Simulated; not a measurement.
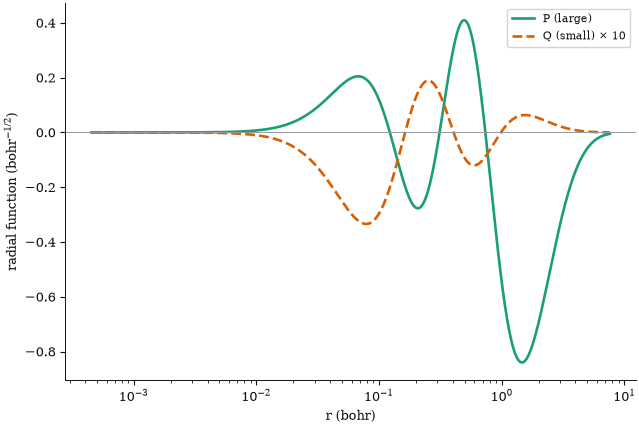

**Figure 1.** The large and small radial components of one occupied spinor. It is 6d5/2. The spinor has κ = −3: the large component has l = 2 and 3 radial nodes (r = 0.123, 0.312 and 0.738 bohr), the small one has l = 3. The small component carries 0.020 % of the norm; ⟨r⟩ = 1.81 bohr and the eigenvalue is −14.4 eV. The nodes of P give n − l − 1 and its extent picks the shell; Q has as many nodes as P for κ < 0 and one more for κ > 0.

## Run report: Rg (charge +0.875), atomic calculation

- system: Rg with charge +0.875 in the configuration [Xe] 4f14 5d10 5f14 6s2 6p5.125 6d10 7s1 (6p1/2: 2, 6p3/2: 3.125).
- method: Dirac Kohn-Sham, PBEsol, spin-unpolarised, spherical densities, point nucleus (the in-house radial solver)

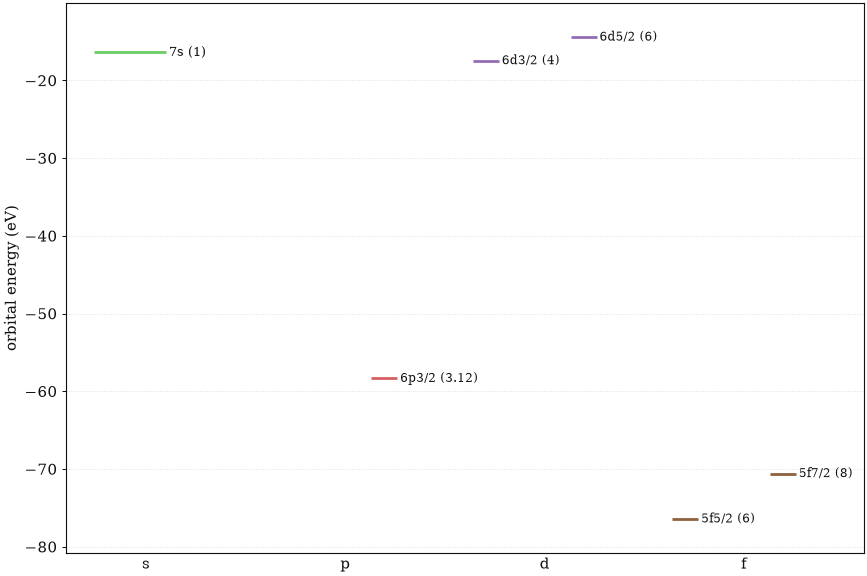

**Figure 2.** The outer levels are drawn (occupations in brackets, the lower j at the left of each column). The highest occupied level is 6d5/2 at −14.4 eV. The highest 4 occupied levels, from the top down, are 6d5/2 (−14.4 eV), 7s (−16.4 eV), 6d3/2 (−17.5 eV), 6p3/2 (−58.4 eV). Spin-orbit splittings: 6d 3.03 eV, 5f 5.84 eV. The open 6p and 7s shells lie under a filled one.

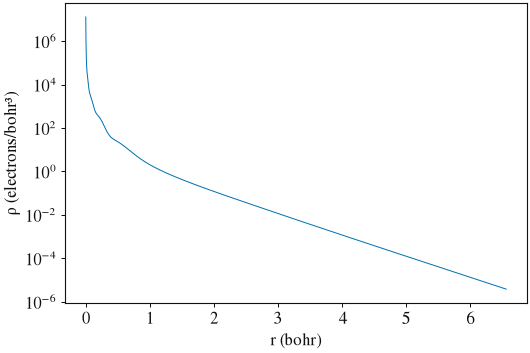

**Figure 3.** The electron density ρ(r) on a logarithmic scale. The density falls from 1.3×10⁷ electrons/bohr³ at the inner end (r = 0.00045 bohr) to 0.001 at r = 4.07 bohr, a common measure of the size of an atom or ion. The steps in the slope mark the shells; the radial density has its minima at 0.014, 0.055, 0.16 and 0.42 bohr.

These pictures come from the run below.

The input:
```
Z 111
configuration [Hg] 5f14 6p2 6p3.125 6d10 7s1
relativity Dirac
functional pbe_sol,pbe_sol
spin unpolarised
j_filling energy
nucleus point
c 137.035999084
```

Energies in input and log are in hartree, lengths in bohr.

Log:
```
1s1/2   1   2.0000       -6913.08327833
2s1/2   1   2.0000       -1398.78783339
2p1/2   1   2.0000       -1354.06764778
2p3/2   1   4.0000        -973.68230453
3s1/2   1   2.0000        -373.49060314
3p1/2   1   2.0000        -353.76854832
3p3/2   1   4.0000        -261.95002442
3d3/2   1   4.0000        -234.30204186
3d5/2   1   6.0000        -218.53258732
4s1/2   1   2.0000        -106.10592415
4p1/2   1   2.0000         -96.88882125
4p3/2   1   4.0000         -70.83503665
4d3/2   1   4.0000         -57.43960757
4d5/2   1   6.0000         -53.21969562
4f5/2   1   6.0000         -35.62299646
4f7/2   1   8.0000         -34.38674507
5s1/2   1   2.0000         -27.36327490
5p1/2   1   2.0000         -23.35376442
5p3/2   1   4.0000         -15.94916317
5d3/2   1   4.0000         -10.38059719
5d5/2   1   6.0000          -9.33442100
5f5/2   1   6.0000          -2.80880145
5f7/2   1   8.0000          -2.59426409
6s1/2   1   2.0000          -5.04266724
6p1/2   1   2.0000          -3.64299950
6p3/2   1   3.1250          -2.14444380
6d3/2   1   4.0000          -0.64194489
6d5/2   1   6.0000          -0.53048247
7s1/2   1   1.0000          -0.60317656
Etot -46334.1738854214
Ekin 67010.89702171093
Encl -129177.93794370221
Eh 16514.93817724158
Exc -682.0711406716937
err 1.2866933424458833e-08
it 15
```

Orbitals:

| orbital | occupation | energy (eV) | ⟨r⟩ (bohr) | outer maximum (bohr) |
| --- | --- | --- | --- | --- |
| 1s | 2 | −188114.6 | 0.009900 | 0.00533 |
| 2s | 2 | −38063.0 | 0.04071 | 0.0350 |
| 2p1/2 | 2 | −36846.1 | 0.03181 | 0.0231 |
| 2p3/2 | 4 | −26495.2 | 0.04509 | 0.0350 |
| 3s | 2 | −10163.2 | 0.1080 | 0.101 |
| 3p1/2 | 2 | −9626.5 | 0.1002 | 0.0921 |
| 3p3/2 | 4 | −7128.0 | 0.1239 | 0.115 |
| 3d3/2 | 4 | −6375.7 | 0.1056 | 0.0871 |
| 3d5/2 | 6 | −5946.6 | 0.1121 | 0.0928 |
| 4s | 2 | −2887.3 | 0.2320 | 0.224 |
| 4p1/2 | 2 | −2636.5 | 0.2282 | 0.219 |
| 4p3/2 | 4 | −1927.5 | 0.2717 | 0.261 |
| 4d3/2 | 4 | −1563.0 | 0.2631 | 0.247 |
| 4d5/2 | 6 | −1448.2 | 0.2747 | 0.258 |
| 4f5/2 | 6 | −969.351 | 0.2540 | 0.211 |
| 4f7/2 | 8 | −935.711 | 0.2594 | 0.216 |
| 5s | 2 | −744.593 | 0.4602 | 0.446 |
| 5p1/2 | 2 | −635.488 | 0.4694 | 0.452 |
| 5p3/2 | 4 | −433.999 | 0.5553 | 0.532 |
| 5d3/2 | 4 | −282.470 | 0.5888 | 0.551 |
| 5d5/2 | 6 | −254.003 | 0.6148 | 0.574 |
| 6s | 2 | −137.218 | 0.9479 | 0.890 |
| 6p1/2 | 2 | −99.131 | 1.018 | 0.939 |
| 5f5/2 | 6 | −76.431 | 0.7223 | 0.621 |
| 5f7/2 | 8 | −70.594 | 0.7400 | 0.634 |
| 6p3/2 | 3.125 | −58.353 | 1.257 | 1.14 |
| 6d3/2 | 4 | −17.468 | 1.679 | 1.38 |
| 7s | 1 | −16.413 | 2.391 | 2.08 |
| 6d5/2 | 6 | −14.435 | 1.813 | 1.47 |

Summary:

```tsv
quantity	value
outcome	converged
total energy	−46334.1739 hartree
kinetic energy	67010.8970 hartree
electron–nucleus energy	−129177.9379 hartree
Hartree energy	16514.9382 hartree
exchange–correlation energy	−682.071141 hartree
radius at density 0.001 e/bohr³	4.07 bohr
SCF iterations	15
hardware	1 CPU thread, shared host
```

Run time: the run behind this took 0.17 s of wall time on one thread (processor not recorded).
